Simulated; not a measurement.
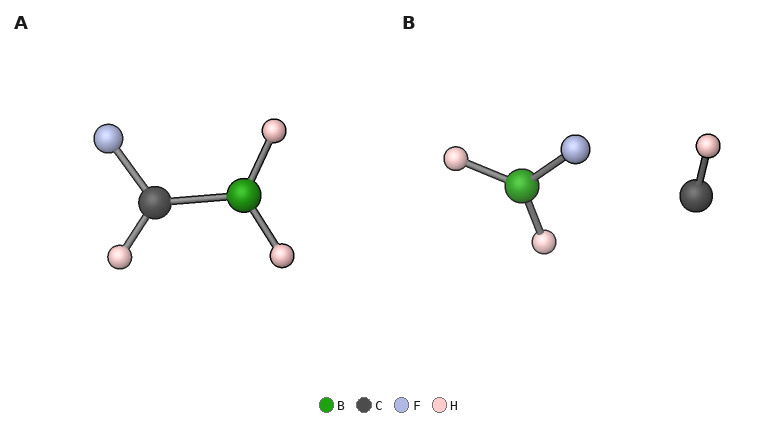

2 stationary structures of one formula. The species is neutral and a spin doublet. Geometries: PBE0-D4/def2-TZVP. Electronic energies: ωB97M-V/def2-TZVPP, without zero-point energy. No frequency run is at hand to confirm each as a minimum.

Question: Which is lowest in energy, and by how much?

Answer: A is lowest (Cs); B lies 3.169 eV above it (Cs).

Cost: of two timed runs behind this (wB97M-V/def2-TZVPP), the shorter took 6.5 s of wall time and the longer 17 s, on 2 threads of Arm Neoverse V2. Shared hosts; development build.
